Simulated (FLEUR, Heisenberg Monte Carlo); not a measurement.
# Anisotropy and exchange couplings of MnCl2 monolayer with FLEUR, part 2 of 2

Aim: the anisotropy and exchange couplings of MnCl2 monolayer from single passes in the potential of one collinear state.

FLEUR MaX-R8.1; LDA (VWN) with U = 2.4 eV on Mn d; all-electron FLAPW film, Dirac cores, scalar-relativistic bands.

So far. Step 2 (Reference state): After 16 cycles the largest moment stands at 4.69 μB.

## Step 4: Cone spirals

Level of this step: LDA (VWN) with U = 2.4 eV on Mn d; all-electron FLAPW film, Dirac cores, scalar-relativistic bands, cone spirals by the force theorem (FLEUR).

A narrow cone is a small rotation, for which the force theorem holds; spirals of any q fit in this cell.

All spins tilt by 20° and precess with wavevector q. The points are the irreducible ones of a 4×4×1 mesh. The k list spirals (kpts.xml, not shown) is a Γ-centred 8×8×1 mesh.

inp.xml reads:

```
<?xml version="1.0" encoding="UTF-8" standalone="no"?>
<fleurInput fleurInputVersion="0.39">
   <comment>
      MnCl2
   </comment>
   <calculationSetup>
      <cutoffs Kmax="4.1" Gmax="12.3" GmaxXC="12.3" numbands="0"/>
      <scfLoop itmax="1" minDistance="0.0001" maxIterBroyd="15" imix="Anderson" alpha="0.03" precondParam="0.0" spinf="2.0" sdNocoIR="T"/>
      <coreElectrons ctail="F" frcor="F" kcrel="0" coretail_lmax="0"/>
      <xcFunctional name="vwn" relativisticCorrections="F"/>
      <magnetism jspins="2" l_noco="T" l_ss="T">
         <qss>0.0 0.0 0.0</qss>
         <mtNocoParams l_mperp="F" l_mtNocoPot="F" l_relaxSQA="F" mag_mixing_scheme="0" mix_RelaxWeightOffD="1.0" l_constrained="F" mix_constr="1.0"/>
         <sourceFreeMag l_sourceFree="F" l_scaleMag="F" mag_scale="1.0"/>
      </magnetism>
      <soc l_soc="F" theta="0.0" phi="0.0" spav="F"/>
      <expertModes spex="0" secvar="F"/>
      <geometryOptimization l_f="F" forcealpha="1.0" forcemix="BFGS" epsdisp="0.00001" epsforce="0.00001"/>
      <ldaU l_linMix="F" mixParam="0.05" spinf="1.0"/>
   </calculationSetup>
   <cell>
      <bzIntegration valenceElectrons="29.0" mode="hist" fermiSmearingEnergy="0.0055124">
         <kPointListSelection listName="spirals"/>
         <xi:include xmlns:xi="http://www.w3.org/2001/XInclude" href="kpts.xml"> </xi:include>
      </bzIntegration>
      <xi:include xmlns:xi="http://www.w3.org/2001/XInclude" href="sym.xml"> </xi:include>
      <filmLattice scale="1.0" dVac="9.96" dTilda="12.46">
         <bravaisMatrixFilm>
            <row-1>    6.9655308898504140    -0.0000000915572307</row-1>
            <row-2>   -3.4827653656322992     6.0323267472332702</row-2>
         </bravaisMatrixFilm>
         <vacuumEnergyParameters vacuum="1" spinUp="-.25" spinDown="-.25"/>
         <vacuumEnergyParameters vacuum="2" spinUp="-.25" spinDown="-.25"/>
      </filmLattice>
   </cell>
   <atomSpecies>
      <species name="Manganese 4.501" element="Mn" atomicNumber="25">
         <mtSphere radius="2.8" gridPoints="925" logIncrement="0.013"/>
         <atomicCutoffs lmax="10" lnonsphr="8"/>
         <electronConfig flipSpins="F">
            <coreConfig>(1s1/2) (2s1/2) (2p1/2) (2p3/2)</coreConfig>
            <valenceConfig>(3s1/2) (3p1/2) (3p3/2) (4s1/2) (3d3/2) (3d5/2)</valenceConfig>
            <stateOccupation state="(3d3/2)" spinUp="1.7505" spinDown="0.2495"/>
            <stateOccupation state="(3d5/2)" spinUp="3.0" spinDown="0.0"/>
         </electronConfig>
         <energyParameters s="4" p="4" d="3" f="4"/>
         <ldaU l="2" U="2.4" J="0.0" l_amf="F"/>
         <lo type="SCLO" l="0" n="3" eDeriv="0"/>
         <lo type="SCLO" l="1" n="3" eDeriv="0"/>
      </species>
      <species name="Chlorine (Cl)" element="Cl" atomicNumber="17">
         <mtSphere radius="1.83" gridPoints="605" logIncrement="0.019"/>
         <atomicCutoffs lmax="8" lnonsphr="6"/>
         <electronConfig flipSpins="F">
            <coreConfig>(1s1/2) (2s1/2) (2p1/2) (2p3/2)</coreConfig>
            <valenceConfig>(3s1/2) (3p1/2) (3p3/2)</valenceConfig>
            <stateOccupation state="(3p1/2)" spinUp="0.833333" spinDown="0.833333"/>
            <stateOccupation state="(3p3/2)" spinUp="1.666667" spinDown="1.666667"/>
         </electronConfig>
         <energyParameters s="3" p="3" d="3" f="4"/>
      </species>
   </atomSpecies>
   <atomGroups>
      <atomGroup species="Manganese 4.501">
         <filmPos label="                   1">.0000000000 .0000000000 .0000000000</filmPos>
         <force calculate="T" relaxXYZ="TTT"/>
         <nocoParams  alpha="0.0" beta="0.3490659"/>
      </atomGroup>
      <atomGroup species="Chlorine (Cl)">
         <filmPos label="                   2">-1.000/3.000 1.000/3.000 2.7511095346</filmPos>
         <force calculate="T" relaxXYZ="TTT"/>
         <nocoParams  alpha="0.0" beta="0.3490659"/>
      </atomGroup>
      <atomGroup species="Chlorine (Cl)">
         <filmPos label="                   3">1.000/3.000 -1.000/3.000 -2.7511095346</filmPos>
         <force calculate="T" relaxXYZ="TTT"/>
         <nocoParams  alpha="0.0" beta="0.3490659"/>
      </atomGroup>
   </atomGroups>
   <output dos="F" band="F" slice="F">
      <bandDOS minEnergy="-.5*Htr" maxEnergy="0.5*Htr" sigma="0.015" storeEVData="T"/>
      <plotting iplot="0" polar="F">
         <plot TwoD="T" vec1="  1.0  0.0  0.0" vec2="  0.0  1.0  0.0" vec3="  0.0  0.0  1.0" zero="  0.0  0.0 -0.5" file="plot"/>
      </plotting>
      <moessbauerParams electricFieldGradient="F" isomerShift="F" coreHyperfine="F" valenceHyperfine="F"/>
   </output>
   <forceTheorem>
      <spinSpiralDispersion>
         <q>0.00000000 0.00000000 0.00000000</q>
         <q>0.00000000 0.25000000 0.00000000</q>
         <q>0.00000000 0.50000000 0.00000000</q>
         <q>0.25000000 0.25000000 0.00000000</q>
      </spinSpiralDispersion>
   </forceTheorem>
</fleurInput>
```

On the command line:

```
$ OMP_NUM_THREADS=1 mpirun -n 2 fleur_MPI -warn_only > fleur.log
```

Output:

```text
[banner, memory and clock lines left out]
Welcome to FLEUR        (www.flapw.de)
      MaX-Release 8.1          (www.max-centre.eu)
 qss = 0 ; not a spin-spiral!

 ========== k-point set info ==========
 Selected k-point list: spirals
 k-point list type: mesh
 0 x 0 x 0
 Number of k points: 64

 [... set-up left out ...]
 ********************************************************************
 Run finished successfully
 Stop message:
   Forcetheorem:SpinSpiralDispersion
 ********************************************************************

--- out.xml (force theorem) ---
<Forcetheorem_SSDISP qvectors="4" units="Htr">
            <Entry q="1" ev-sum="-27.2955495"/>
            <Entry q="2" ev-sum="-27.2955616"/>
            <Entry q="3" ev-sum="-27.2955546"/>
            <Entry q="4" ev-sum="-27.2955628"/>
         </Forcetheorem_SSDISP>
```

Elapsed: 4.9 min, on 2 MPI ranks of Arm Neoverse V1, shared host; peak memory 0.69 GiB; 9.9 min of CPU time.

Spiral energies, by row:

| q1 | q2 | q3 | band energy less that at q = 0 (meV a cell) |
| --- | --- | --- | --- |
| 0 | 0 | 0 | 0 |
| 0 | 0.25 | 0 | -0.3293 |
| 0 | 0.5 | 0 | -0.1388 |
| 0.25 | 0.25 | 0 | -0.3619 |

## Step 5: J_ij by Fourier transform

Energy differences over sin² of the cone give J(q); symmetry fills the mesh, and a Fourier sum gives the pairs.

J by shell of neighbours. Convention: E = -sum over ordered pairs of J e_i.e_j, unit vectors; induced moments turn with the spiral.

```csv
from,to,distance (Å),count,J (meV)
Mn1,Mn,3.69,6,-0.109
Mn1,Mn,6.38,6,-0.0393
```

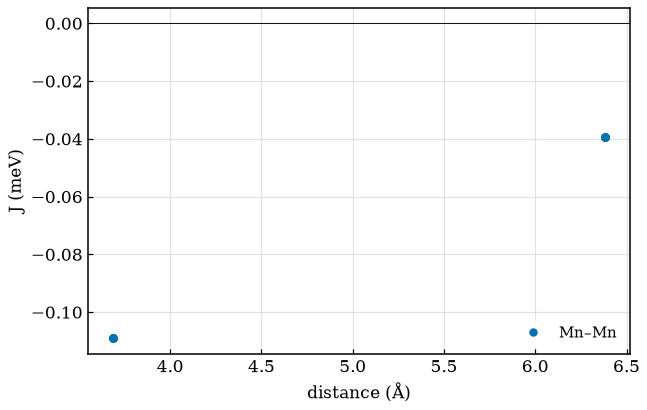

The J against distance.

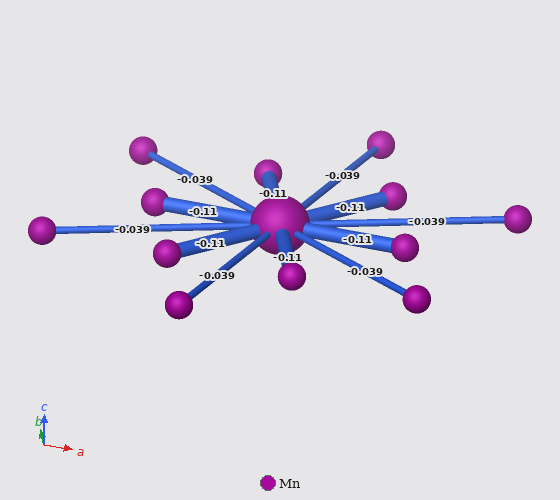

Couplings from atom Mn1 (the large sphere): red positive, blue negative, thicker for larger size.

Pairs that symmetry makes alike are averaged. Farther pairs are folded with their periodic images: they enter the temperatures but not the table.

Derived from these couplings:

* distance up to which pairs are told from their periodic images: 7.372 Å
* largest imaginary part left by the Fourier sum: 1.17e-16 meV
* wavevector of the mean-field order: 0.25, 0.25, 0 reciprocal lattice
* energy of the cheapest spiral on the q mesh, over sin² of its cone, a magnetic atom: -3.094 meV
* its wavevector: 0.25, 0.25, 0 reciprocal lattice
* ordering temperature, mean field: 5.073 K

## Step 6: Monte Carlo

Classical unit spins on 22×22×1 cells (484 spins), 18 couplings a spin. Heat-bath moves, cooled from random spins, 300 sweeps to settle and 800 measured at each temperature, averaged over 2 runs.

The job ended after 5.1 s (2 threads).

```
T (K)  net moment  heat capacity (k_B a spin)
0.761        0.01                        1.05
 1.01        0.01                        1.04
 1.27        0.01                        1.21
 1.52        0.01                        1.28
 1.78        0.01                        1.28
 2.03        0.01                        1.44
 2.28        0.01                        1.86
 2.54        0.01                        1.90
 2.79        0.01                        1.38
 3.04        0.01                        1.19
 3.30        0.02                        0.88
 3.55        0.02                        0.84
 3.80        0.02                        0.65
 4.06        0.02                        0.69
 4.31        0.02                        0.58
 4.57        0.02                        0.57
 4.82        0.02                        0.47
 5.07        0.02                        0.52
 5.33        0.02                        0.49
```

The cooled spins do not end in the run's own pattern, so only the heat capacity marks where order grows. The box does not hold a whole number of periods of the mean-field order.

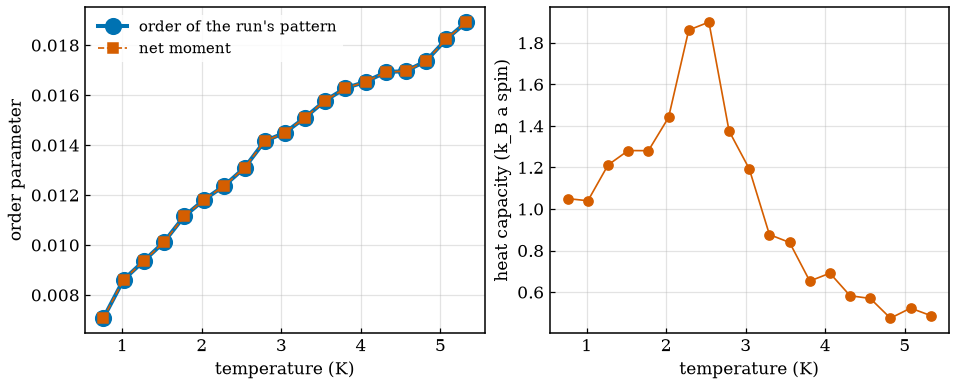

Order parameter and heat capacity against temperature.

## Step 7: What came out

```yaml
reference_state_unstable_against_spirals: ferromagnetic
largest_sphere_moment: 4.69 μB
easy_direction_of_those_tried: not resolved
energy_along_x_less_z_force_theorem: 0.00928 meV a primitive cell
j_nearest_shell: -0.109 meV
ordering_temperature_mean_field: 5.07 K
heat_capacity_peak_in_monte_carlo_interpolated: 2.40 K
```

The lowest directions differ by less than these runs resolve; shape anisotropy is not included. It belongs to the typed state, which is not the lowest. Under a U the frozen occupation matrices make the force theorem rough. At the wavevector of the mean-field order the listed pairs alone give a mean-field temperature of 1.1 K, so folded far pairs weigh much and the q mesh is too coarse for these temperatures. A rotation at q = (0.25, 0.25, 0) lowers the energy, so by its own couplings the state is not the lowest. The couplings rotate rigid moments in a frozen potential; induced moments turn with the spiral and are folded in. Far couplings hang on the mesh, in metals near ones too. Monte Carlo puts the peak at 0.47 of the mean-field temperature; besides fluctuations, rival orders and the fit of the order to the finite box enter that ratio. On cooling the model does not settle into the pattern of the DFT state; its strongest order lies at q = (0.364, 0.318, 0). Isotropic couplings in two dimensions do not order above 0 K (Mermin–Wagner): the mean-field value is only a scale of the couplings, and the Monte Carlo peak marks a crossover of the finite box. The state was typed, and no other order was converged beside it, so it need not be the ground state.

[Logs and program files are shortened in this print: banners, set-up blocks, solver, clock and traceback lines can be left out without a mark of their own.]

[Logs are printed without paths, hosts, clocks, repeated set-up lines and the standing remarks that a program may print on its own settings, such as how far it seeks lower states.]

[Hosts, paths, dates, database ids (printed as entryN), source tags and the programs' standing remarks are cut or masked in the printed files.]

[Where a cell is said to come from a database of computed structures, the database is the Materials Project.]
